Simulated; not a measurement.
# Nudged elastic band of C2H7NOSi (part 2 of 2)

Continued. System: C2H7NOSi. Method: RKS BLYP/6-31G*. It belongs to a series of runs on one base structure; here: band between the two ends.

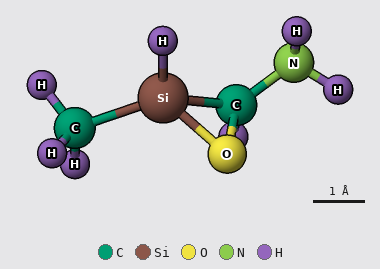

*The structure as given in the input (ball-and-stick view, seen at a tilt).*

## The last band as extended XYZ, continued
```
12
Properties=species:S:1:pos:R:3:forces:R:3 image=8 energy=-13598.83949
C    -1.3371    1.0079    1.0701    0.0153  -0.0118  -0.0276
Si    0.2061    0.0280    0.5713    0.0045  -0.0198  -0.0268
O     0.2767   -1.5244    1.2591    0.0046   0.0071   0.0601
C     0.1716   -0.6200   -1.2008   -0.0177   0.0181  -0.0194
N     1.1675   -0.4363   -2.0348    0.0040   0.0270  -0.0242
H    -1.2920    2.0559    0.7248    0.0100  -0.0065  -0.0263
H    -1.4229    1.0273    2.1715    0.0150  -0.0095  -0.0267
H    -2.2562    0.5498    0.6697    0.0024  -0.0029  -0.0237
H     1.4249    0.7656    1.0794    0.0035  -0.0210  -0.0148
H    -0.0739   -2.1233    0.5575   -0.0315  -0.0723   0.1476
H     1.2269   -0.9853   -2.9075   -0.0319   0.0966  -0.0569
H     1.9855    0.1997   -1.9263    0.0217  -0.0051   0.0386
12
Properties=species:S:1:pos:R:3:forces:R:3 image=9 energy=-13598.91262
C    -1.2979    0.9822    0.9949    0.0011  -0.0022  -0.0096
Si    0.2271   -0.0623    0.5758    0.0076  -0.0146  -0.0066
O     0.2640   -1.5478    1.3926    0.0098   0.0054   0.0270
C     0.1723   -0.6478   -1.2155   -0.0125  -0.0013   0.0000
N     1.1415   -0.3424   -2.0456    0.0149   0.0015   0.0031
H    -1.2116    2.0113    0.6026    0.0093  -0.0103  -0.0160
H    -1.4095    1.0528    2.0912    0.0033   0.0034  -0.0130
H    -2.2204    0.5359    0.5879    0.0057  -0.0025  -0.0095
H     1.4585    0.6675    1.0660    0.0066  -0.0117  -0.0037
H    -0.1871   -2.2269    0.8462   -0.0231  -0.0201   0.0349
H     1.1714   -0.7459   -2.9965   -0.0106   0.0394  -0.0077
H     1.9686    0.2683   -1.8656   -0.0121   0.0129   0.0011
12
Properties=species:S:1:pos:R:3:forces:R:3 image=10 energy=-13598.92980
C    -1.2457    0.9503    0.9178   -0.0011   0.0040   0.0025
Si    0.2601   -0.1606    0.6040   -0.0031  -0.0109   0.0065
O     0.2408   -1.5965    1.5000    0.0070   0.0105   0.0039
C     0.2086   -0.7051   -1.1991   -0.0041   0.0058   0.0020
N     1.1029   -0.2436   -2.0417    0.0042  -0.0117  -0.0093
H    -1.1222    1.9338    0.4297   -0.0008   0.0014   0.0006
H    -1.3749    1.1269    1.9994    0.0034  -0.0005  -0.0028
H    -2.1726    0.4951    0.5314   -0.0025  -0.0025  -0.0013
H     1.4997    0.5469    1.1041    0.0022   0.0007  -0.0002
H    -0.3107   -2.2793    1.0643   -0.0052  -0.0044  -0.0075
H     1.1051   -0.5411   -3.0316    0.0012   0.0017   0.0047
H     1.8861    0.4181   -1.8445   -0.0012   0.0060   0.0008
```

This output came from the following input.

## The input
```yaml
crystal:
  periodic: [false, false, false]
  atoms:
    - { symbol: C, position_ang: [-1.385484, 0.955947, 1.404918] }
    - { symbol: Si, position_ang: [0.186887, 0.403258, 0.52105] }
    - { symbol: O, position_ang: [0.650456, -1.221208, 0.549007] }
    - { symbol: C, position_ang: [0.24614, -0.745013, -0.921992] }
    - { symbol: "N", position_ang: [1.244286, -0.78821, -1.925635] }
    - { symbol: H, position_ang: [-1.663226, 1.981212, 1.105011] }
    - { symbol: H, position_ang: [-1.240426, 0.955876, 2.49955] }
    - { symbol: H, position_ang: [-2.225694, 0.282622, 1.172214] }
    - { symbol: H, position_ang: [1.282491, 1.419537, 0.656896] }
    - { symbol: H, position_ang: [-0.64258, -1.318932, -1.213802] }
    - { symbol: H, position_ang: [1.553149, -1.74924, -2.124263] }
    - { symbol: H, position_ang: [2.071102, -0.23105, -1.689055] }
basis:
  gaussian: { orbitals: "6-31G*" }
hamiltonian:
  xc: blyp
neb:
  order_check: false
  images: 9
  f_tol: 0.05
  max_iterations: 60
  final_atoms:
    - { symbol: C, position_ang: [-1.24574957, 0.95030179, 0.91775158] }
    - { symbol: Si, position_ang: [0.26013751, -0.16060978, 0.60404865] }
    - { symbol: O, position_ang: [0.24084174, -1.5965117, 1.49996603] }
    - { symbol: C, position_ang: [0.2086233, -0.7050781, -1.19910089] }
    - { symbol: "N", position_ang: [1.1028764, -0.24364098, -2.04171271] }
    - { symbol: H, position_ang: [-1.12219465, 1.93383784, 0.42974637] }
    - { symbol: H, position_ang: [-1.37489669, 1.12689635, 1.99943801] }
    - { symbol: H, position_ang: [-2.17263909, 0.49508019, 0.53143274] }
    - { symbol: H, position_ang: [1.49970732, 0.5468823, 1.10410294] }
    - { symbol: H, position_ang: [-0.31073257, -2.27932621, 1.06425861] }
    - { symbol: H, position_ang: [1.10506487, -0.54114029, -3.03157351] }
    - { symbol: H, position_ang: [1.88606244, 0.4181076, -1.84445881] }
  initial_path:
    images:
      - { positions_ang: [[-1.385484, 0.955947, 1.404918], [0.186887, 0.403258, 0.52105], [0.650456, -1.221208, 0.549007], [0.24614, -0.745013, -0.921992], [1.244286, -0.78821, -1.925635], [-1.663226, 1.981212, 1.105011], [-1.240426, 0.955876, 2.49955], [-2.225694, 0.282622, 1.172214], [1.282491, 1.419537, 0.656896], [-0.64258, -1.318932, -1.213802], [1.553149, -1.74924, -2.124263], [2.071102, -0.23105, -1.689055]] }
      - { positions_ang: [[-1.38020137, 0.94182948, 1.38647311], [0.17743499, 0.44657578, 0.49546834], [0.62721732, -1.17047633, 0.49912515], [0.24351447, -0.71862712, -0.93580113], [1.24372588, -0.76480086, -1.93852169], [-1.66739421, 1.98662083, 1.13666346], [-1.24904618, 0.89773335, 2.47278508], [-2.22036053, 0.30104477, 1.11606812], [1.29847352, 1.42167507, 0.67520548], [-0.5763406, -1.37515904, -1.05221961], [1.49215916, -1.71732422, -2.1766877], [2.08791856, -0.30429272, -1.6446596]] }
      - { positions_ang: [[-1.37491875, 0.92771196, 1.36802822], [0.16798298, 0.48989357, 0.46988668], [0.60397863, -1.11974466, 0.44924329], [0.24088893, -0.69224123, -0.94961027], [1.24316576, -0.74139172, -1.95140838], [-1.67156241, 1.99202967, 1.16831593], [-1.25766637, 0.83959069, 2.44602015], [-2.21502705, 0.31946754, 1.05992223], [1.31445604, 1.42381315, 0.69351496], [-0.51010121, -1.43138608, -0.89063721], [1.43116932, -1.68540844, -2.2291124], [2.10473512, -0.37753543, -1.6002642]] }
      - { positions_ang: [[-1.36963612, 0.91359444, 1.34958333], [0.15853097, 0.53321135, 0.44430502], [0.58073995, -1.06901299, 0.39936144], [0.2382634, -0.66585535, -0.9634194], [1.24260564, -0.71798259, -1.96429507], [-1.67573062, 1.9974385, 1.19996839], [-1.26628655, 0.78144804, 2.41925523], [-2.20969358, 0.33789032, 1.00377635], [1.33043856, 1.42595122, 0.71182444], [-0.44386181, -1.48761313, -0.72905482], [1.37017948, -1.65349267, -2.28153711], [2.12155169, -0.45077815, -1.5558688]] }
      - { positions_ang: [[-1.3643535, 0.89947692, 1.33113844], [0.14907896, 0.57652913, 0.41872337], [0.55750127, -1.01828132, 0.34947958], [0.23563786, -0.63946947, -0.97722853], [1.24204552, -0.69457345, -1.97718176], [-1.67989882, 2.00284733, 1.23162085], [-1.27490673, 0.72330539, 2.3924903], [-2.2043601, 0.35631309, 0.94763047], [1.34642108, 1.4280893, 0.73013392], [-0.37762242, -1.54384017, -0.56747243], [1.30918963, -1.62157689, -2.33396181], [2.13836825, -0.52402086, -1.5114734]] }
      - { positions_ang: [[-1.35907087, 0.8853594, 1.31269355], [0.13962695, 0.61984691, 0.39314171], [0.53426258, -0.96754965, 0.29959773], [0.23301233, -0.61308358, -0.99103767], [1.2414854, -0.67116431, -1.99006845], [-1.68406703, 2.00825616, 1.26327331], [-1.28352691, 0.66516274, 2.36572538], [-2.19902663, 0.37473586, 0.89148458], [1.3624036, 1.43022737, 0.7484434], [-0.31138302, -1.60006721, -0.40589004], [1.24819979, -1.58966111, -2.38638651], [2.15518481, -0.59726358, -1.467078]] }
      - { positions_ang: [[-1.33640661, 0.89834788, 1.23370516], [0.16372906, 0.46375558, 0.4353231], [0.47557841, -1.09334206, 0.53967139], [0.22813452, -0.63148249, -1.03265031], [1.2137636, -0.58565965, -2.0003973], [-1.57169255, 1.9933725, 1.09656793], [-1.30180087, 0.75750946, 2.2924679], [-2.19374912, 0.39880472, 0.81947421], [1.38986434, 1.25355835, 0.81957531], [-0.31125293, -1.73591901, -0.11186031], [1.21957281, -1.37995695, -2.51542391], [2.10136034, -0.39418934, -1.54255416]] }
      - { positions_ang: [[-1.31374235, 0.91133636, 1.15471676], [0.18783117, 0.30766424, 0.47750448], [0.41689425, -1.21913447, 0.77974505], [0.22325672, -0.64988139, -1.07426296], [1.1860418, -0.50015498, -2.01072615], [-1.45931808, 1.97848883, 0.92986254], [-1.32007482, 0.84985618, 2.21921043], [-2.18847161, 0.42287359, 0.74746384], [1.41732508, 1.07688934, 0.89070722], [-0.31112284, -1.87177081, 0.18216942], [1.19094582, -1.17025278, -2.64446131], [2.04753586, -0.19111511, -1.61803032]] }
      - { positions_ang: [[-1.29107809, 0.92432484, 1.07572837], [0.21193329, 0.1515729, 0.51968587], [0.35821008, -1.34492688, 1.01981871], [0.21837891, -0.6682803, -1.1158756], [1.15832, -0.41465031, -2.021055], [-1.3469436, 1.96360517, 0.76315715], [-1.33834878, 0.9422029, 2.14595295], [-2.1831941, 0.44694245, 0.67545348], [1.44478583, 0.90022033, 0.96183913], [-0.31099275, -2.00762261, 0.47619915], [1.16231884, -0.96054862, -2.77349871], [1.99371139, 0.01195913, -1.69350649]] }
      - { positions_ang: [[-1.26841383, 0.93731331, 0.99673997], [0.2360354, -0.00451844, 0.56186726], [0.29952591, -1.47071929, 1.25989237], [0.21350111, -0.6866792, -1.15748825], [1.1305982, -0.32914565, -2.03138386], [-1.23456913, 1.94872151, 0.59645176], [-1.35662273, 1.03454963, 2.07269548], [-2.1779166, 0.47101132, 0.60344311], [1.47224657, 0.72355131, 1.03297104], [-0.31086266, -2.14347441, 0.77022888], [1.13369185, -0.75084445, -2.90253611], [1.93988691, 0.21503336, -1.76898265]] }
      - { positions_ang: [[-1.24574957, 0.95030179, 0.91775158], [0.26013751, -0.16060978, 0.60404865], [0.24084174, -1.5965117, 1.49996603], [0.2086233, -0.7050781, -1.19910089], [1.1028764, -0.24364098, -2.04171271], [-1.12219465, 1.93383784, 0.42974637], [-1.37489669, 1.12689635, 1.99943801], [-2.17263909, 0.49508019, 0.53143274], [1.49970732, 0.5468823, 1.10410294], [-0.31073257, -2.27932621, 1.06425861], [1.10506487, -0.54114029, -3.03157351], [1.88606244, 0.4181076, -1.84445881]] }
```

Launched with:
```bash
dft run input.yaml --threads 2 --pin off --max-ram 3072MiB --backend cpu --events-out ev --progress --plain --runs-dir out
```

## Key numbers

| quantity | value |
| --- | --- |
| outcome | converged |
| highest image above the start | 1.388 eV |
| highest image above the end | 0.746 eV |
| hardware | 2 threads of Arm Neoverse V2, 24 GiB of memory available, shared host |
| wall time | 3.3 min (CPU time 6.4 min) |
| peak memory | 0.13 GiB |

Whether the highest image is a saddle point, and of what order, was not checked.
